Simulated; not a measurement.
# States layer by layer in Br/Mo(110)

The density of states of Br/Mo(110), projected onto the atoms of each layer (PBE, 6 × 6 k-points in the plane). Symbols along the top name the layers, the dashed line is the Fermi level. The brightest or darkest 1 % of values share one colour.

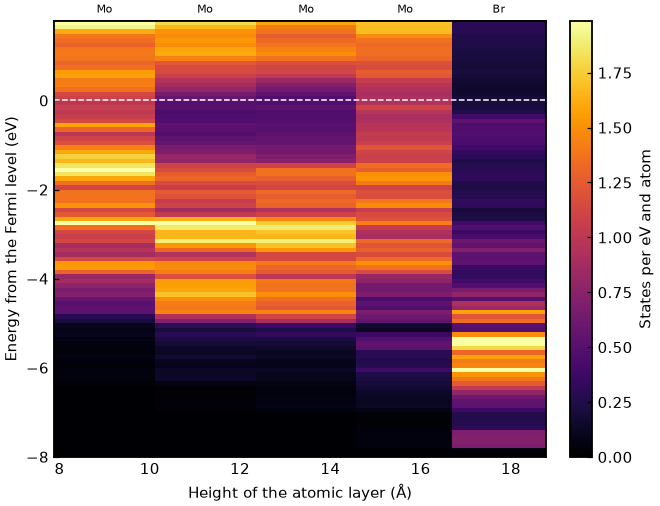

The filled Br states in this window gather around −5.7 eV: 42 % of them lie within 0.75 eV of it. Within 1 eV of the Fermi level the Mo layer at 9.0 Å has the most states, 1.25 per eV and atom, and the Br layer at 17.7 Å the fewest, 0.29. There is one Br atom to 14.0 Å² of surface. Br sits on the upper face alone, in hollows; whether it would rather sit elsewhere isn't told here. The lower face is bare. Only some of the empty bands were computed, so the map stops below the last of them and may lack states near its top.

Cost of the run (relaxation of atoms and DOS, PBE, Mo8Br, 18 atoms, k-mesh 6×6×1, cutoff 420 eV): 9.6 min of wall time on 4 threads of Arm Neoverse V1, shared host.
